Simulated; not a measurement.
## Atomic calculation for Lv (charge +0.7)

- system: Lv with charge +0.7 in the configuration [Kr] 4d9.3 4f14 5s2 5p6 5d10 5f14 6s2 6p6 6d10 7s2 7p4 (4d3/2: 4, 4d5/2: 5.3, 7p1/2: 2, 7p3/2: 2).
- method: Dirac Kohn-Sham, LDA (Slater exchange, Perdew-Wang correlation), spin-unpolarised, spherical densities, finite nucleus (the in-house radial solver)

## Key numbers

- outcome: converged
- total energy: −52169.4806 hartree
- kinetic energy: 77788.5315 hartree
- electron–nucleus energy: −147460.0793 hartree
- Hartree energy: 18231.1056 hartree
- exchange–correlation energy: −729.038445 hartree
- radius at density 0.001 e/bohr³: 4.57 bohr
- SCF iterations: 14
- hardware: 1 CPU thread, shared host

## Input
```
Z 116
configuration [Kr] 4d4 4d5.3 4f14 5s2 5p6 5d10 5f14 6s2 6p6 6d10 7s2 7p4
relativity Dirac
functional lda,pw
spin unpolarised
j_filling energy
nucleus finite rms 6.1226 fm
c 137.035999084
```

Energies in input and log are in hartree, lengths in bohr (the nuclear radius in fm).

## Output
```
1s1/2   1   2.0000       -7749.54110080
2s1/2   1   2.0000       -1604.69420830
2p1/2   1   2.0000       -1571.05580465
2p3/2   1   4.0000       -1082.16078186
3s1/2   1   2.0000        -434.88902044
3p1/2   1   2.0000        -416.93299720
3p3/2   1   4.0000        -297.92785267
3d3/2   1   4.0000        -268.26086148
3d5/2   1   6.0000        -248.89963271
4s1/2   1   2.0000        -127.52523976
4p1/2   1   2.0000        -118.38604689
4p3/2   1   4.0000         -83.96657099
4d3/2   1   4.0000         -69.42336532
4d5/2   1   5.3000         -64.08629312
4f5/2   1   6.0000         -45.05383234
4f7/2   1   8.0000         -43.46098728
5s1/2   1   2.0000         -34.95777244
5p1/2   1   2.0000         -30.72365099
5p3/2   1   4.0000         -20.47241268
5d3/2   1   4.0000         -14.20975624
5d5/2   1   6.0000         -12.79074668
5f5/2   1   6.0000          -5.28451464
5f7/2   1   8.0000          -4.95887040
6s1/2   1   2.0000          -7.36777090
6p1/2   1   2.0000          -5.73108163
6p3/2   1   4.0000          -3.34670279
6d3/2   1   4.0000          -1.37464196
6d5/2   1   6.0000          -1.15449242
7s1/2   1   2.0000          -1.00951866
7p1/2   1   2.0000          -0.60463486
7p3/2   1   2.0000          -0.33080504
Etot -52169.48057567254
Ekin 77788.53151415878
Encl -147460.07925230134
Eh 18231.105607579953
Exc -729.0384451099395
err 1.5349372604319796e-08
it 14
```

## Orbitals

| orbital | occupation | energy (eV) | ⟨r⟩ (bohr) | outer maximum (bohr) |
| --- | --- | --- | --- | --- |
| 1s | 2 | −210875.8 | 0.009161 | 0.00477 |
| 2s | 2 | −43666.0 | 0.03750 | 0.0323 |
| 2p1/2 | 2 | −42750.6 | 0.02865 | 0.0203 |
| 2p3/2 | 4 | −29447.1 | 0.04281 | 0.0331 |
| 3s | 2 | −11833.9 | 0.1001 | 0.0936 |
| 3p1/2 | 2 | −11345.3 | 0.09194 | 0.0845 |
| 3p3/2 | 4 | −8107.0 | 0.1172 | 0.109 |
| 3d3/2 | 4 | −7299.7 | 0.09961 | 0.0822 |
| 3d5/2 | 6 | −6772.9 | 0.1063 | 0.0881 |
| 4s | 2 | −3470.1 | 0.2147 | 0.207 |
| 4p1/2 | 2 | −3221.4 | 0.2094 | 0.201 |
| 4p3/2 | 4 | −2284.8 | 0.2549 | 0.246 |
| 4d3/2 | 4 | −1889.1 | 0.2457 | 0.232 |
| 4d5/2 | 5.3 | −1743.9 | 0.2574 | 0.243 |
| 4f5/2 | 6 | −1226.0 | 0.2361 | 0.197 |
| 4f7/2 | 8 | −1182.6 | 0.2415 | 0.202 |
| 5s | 2 | −951.249 | 0.4207 | 0.410 |
| 5p1/2 | 2 | −836.033 | 0.4249 | 0.412 |
| 5p3/2 | 4 | −557.083 | 0.5120 | 0.494 |
| 5d3/2 | 4 | −386.667 | 0.5357 | 0.507 |
| 5d5/2 | 6 | −348.054 | 0.5604 | 0.529 |
| 6s | 2 | −200.487 | 0.8373 | 0.798 |
| 6p1/2 | 2 | −155.951 | 0.8809 | 0.829 |
| 5f5/2 | 6 | −143.799 | 0.6251 | 0.556 |
| 5f7/2 | 8 | −134.938 | 0.6395 | 0.568 |
| 6p3/2 | 4 | −91.068 | 1.093 | 1.01 |
| 6d3/2 | 4 | −37.406 | 1.326 | 1.16 |
| 6d5/2 | 6 | −31.415 | 1.414 | 1.23 |
| 7s | 2 | −27.470 | 1.922 | 1.72 |
| 7p1/2 | 2 | −16.453 | 2.240 | 1.93 |
| 7p3/2 | 2 | −9.002 | 3.045 | 2.58 |

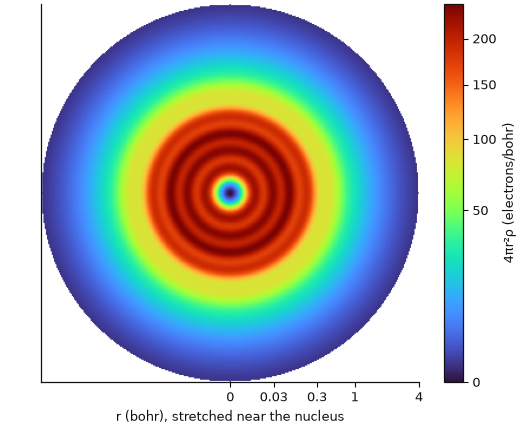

Figure 1. The radial density 4πr²ρ as a disc about the nucleus, with the radius drawn as r to the power 0.3. There are 5 maxima, at r = 0.00501, 0.0286, 0.0844, 0.197 and 0.456 bohr, parted by minima at 0.0128, 0.0510, 0.145 and 0.380 bohr, inside which lie 2.3, 10.5, 30.3 and 62.6 electrons. The outermost maximum rises little above the minimum before it. The configuration has 7 principal shells, so not every shell has a maximum of its own.

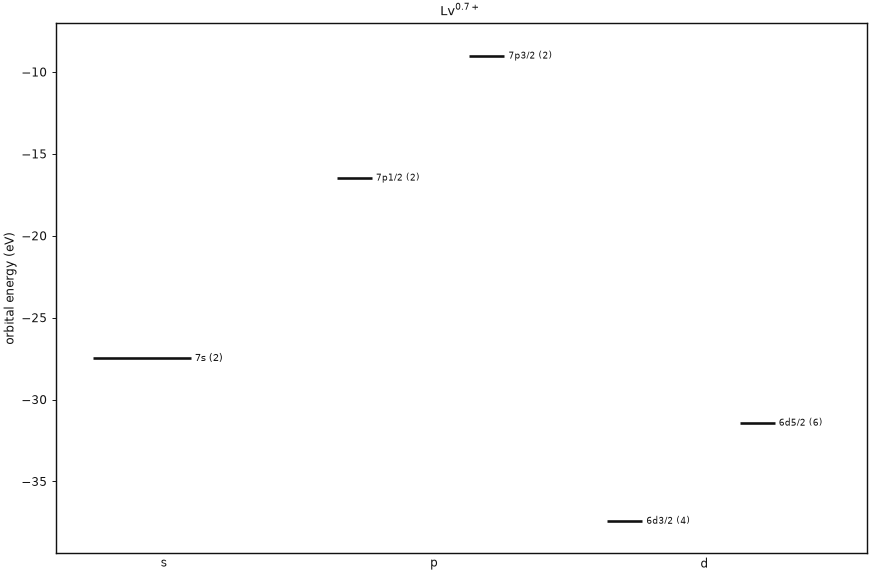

Figure 2. The outer levels are drawn by angular momentum (occupations in brackets, the lower j at the left of each column). The highest occupied level is 7p3/2 at −9.00 eV. From the top down the occupied levels run 7p3/2 (−9.00 eV), 7p1/2 (−16.5 eV), 7s (−27.5 eV), 6d5/2 (−31.4 eV), 6d3/2 (−37.4 eV). Spin-orbit splittings: 7p 7.45 eV, 6d 5.99 eV. The open 4d shell lies under a filled one.

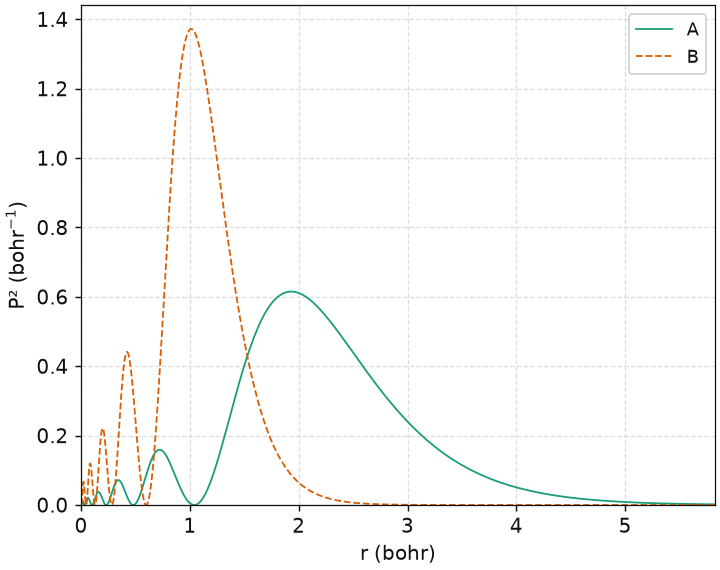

Figure 3. The radial probability densities P² (large components) of 7p1/2 and 6p3/2. A is 7p1/2; B is 6p3/2. 6p3/2: outer maximum at 1.01 bohr, ⟨r⟩ = 1.09 bohr, 4 nodes, eigenvalue −91.1 eV; 7p1/2: outer maximum at 1.93 bohr, ⟨r⟩ = 2.24 bohr, 5 nodes, eigenvalue −16.5 eV. The innermost lobes are too small to be seen at this scale.

Cost: the run behind this took 0.23 s on one thread (processor not recorded).
